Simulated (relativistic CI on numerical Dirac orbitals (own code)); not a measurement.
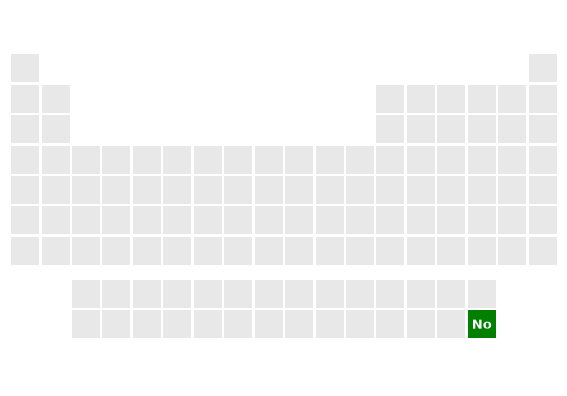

Figure 1. The place of nobelium in the periodic table.

Relativistic CI calculation, with input and output: No⁺

- system: No⁺.
- method: Dirac-Coulomb-Breit CI, KLI orbitals optimised for each configuration, model QED (radiative potential, 1s self-energy scaled to tabulated hydrogen-like ionisation energies), numerical settings as typed (relativistic CI on numerical Dirac orbitals, in-house)

What the run reported:

| quantity | value |
| --- | --- |
| outcome | not converged |
| hardware | 1 CPU thread, shared host |

Diagnosis:

This input holds a deliberate fault: box. The run did not meet its convergence test, so its last values are not results. Limits: orbital 5f5/2 not found.

The input:
```
atom No  Z=102  charge=1  electrons=101
nucleus A=259  rms_radius_fm=5.8989
hamiltonian dirac-coulomb  breit=on  qed=on  c_scale=1
orbitals kli  potential=per-configuration
slater_scale 1
correlation none
mixing on
grid step=0.0125 r_max=12.94
scf mixing=0.4 start=green max_iterations=57 tolerance=2e-08 node_fill=0.05
configurations
  [Rn] 5f14 7s
  [Rn] 5f14 7p
  [Rn] 5f14 6d
  [Rn] 5f13 7s2
  [Rn] 5f14 7d
end
```

Launched within a batch (the task file carries these settings):
```bash
python <driver script> task.json out
```

The program writes its results to a structured record and prints no log; tables and figures of this report are taken from that record.
